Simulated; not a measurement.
## Single-point calculation of C₂H₇AlO (charge +1)

C₂H₇AlO, charge +1, multiplicity 2, computed with HF/STO-3G, UHF.

The geometry is that of the parent species in another charge or spin state. The geometry comes from this level: PBE0-D4/def2-TZVP.

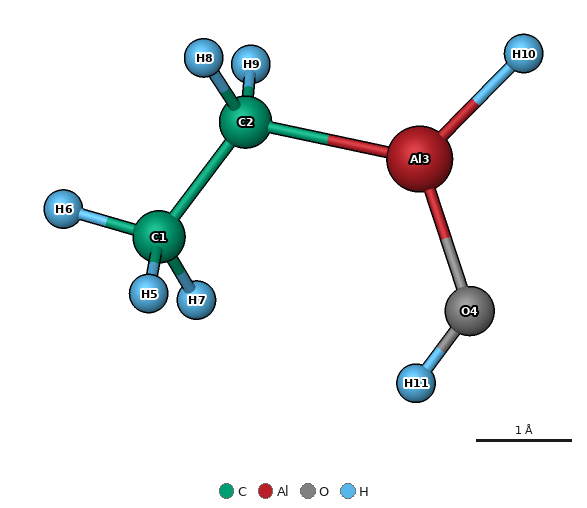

The structure as given in the input (ball-and-stick view, seen at a tilt; atoms are numbered from 1 in the order of the input). Sticks mark near contacts. Bond lengths as drawn: Al–C 1.96 Å, Al–H 1.58 Å, Al–O 1.70 Å, C–C 1.53 Å, C–H 1.09 to 1.10 Å and H–O 0.96 Å.

## Input
```yaml
crystal:
  periodic: [false, false, false]
  atoms:
    - {symbol: C, position_ang: [-1.111600, 0.829400, 0.106400]}
    - {symbol: C, position_ang: [0.175900, 0.388000, 0.802000]}
    - {symbol: Al, position_ang: [1.254500, -0.947900, -0.137800]}
    - {symbol: O, position_ang: [0.762600, -1.576800, -1.639300]}
    - {symbol: H, position_ang: [-1.791000, -0.011900, -0.058700]}
    - {symbol: H, position_ang: [-1.662600, 1.575000, 0.687600]}
    - {symbol: H, position_ang: [-0.910600, 1.273300, -0.872900]}
    - {symbol: H, position_ang: [-0.049300, -0.010000, 1.800700]}
    - {symbol: H, position_ang: [0.818800, 1.256800, 0.997900]}
    - {symbol: H, position_ang: [2.622300, -1.522700, 0.412400]}
    - {symbol: H, position_ang: [-0.043800, -1.310100, -2.077800]}
basis:
  gaussian:
    orbitals: STO-3G
magnetization:
  spin_polarized: true
  initial_magnetization: 1
output: {orbitals: {seedname: orbitals}}
hamiltonian:
  xc: hf
accuracy: high
total_charge: 1
```

Machine: 1 thread of Arm Neoverse V2, 24 GiB of memory available, shared host.

Launched with:
```bash
dft run in.yaml --threads 1 --pin off --max-ram 3480MiB --events-out events.jsonl --progress --plain --runs-dir runs
```

## What the program printed
```
Functional definition: HF
  name "HF"
  exchange = exact_x
  correlation = 0
627 factors; integrals over basis functions are off by at most 2.2e-9 eV
mean field evaluation 1: about -10649.1308 eV, gradient 2.3e1 eV
mean field evaluation 2: about -10649.2471 eV, gradient 2.3e1 eV
mean field evaluation 4: about -10653.6533 eV, gradient 2.7e0 eV
mean field evaluation 8: about -10653.9141 eV, gradient 1.0e0 eV
mean field evaluation 16: about -10654.8183 eV, gradient 2.1e0 eV
mean field evaluation 32: about -10654.8413 eV, gradient 3.3e-1 eV
mean field evaluation 64: about -10648.1663 eV, gradient 1.3e1 eV
mean field evaluation 96: about -10653.7472 eV, gradient 9.6e-1 eV
mean field -10654.99165603 eV, -391.5637211465 hartree, gradient 1.9e-8 eV, S^2 0.753988; 3 other end points of the search recorded, 0 dependent functions left out
reference -10654.99165603 eV, -391.5637211465 hartree; 20, 19 occupied and 11, 12 virtual orbitals, 627 factors
Total energy: -10654.99165603 eV, -391.5637211465 hartree
```

## Results in brief

```csv
quantity,value
outcome,converged
total energy,−391.563721 hartree
basis functions,31
⟨S²⟩,0.754
SCF solution under orbital rotations,stable
HOMO (either spin),−14.16 eV
LUMO (either spin),−3.55 eV
wall time,0.72 s
peak memory,0.083 GiB
```
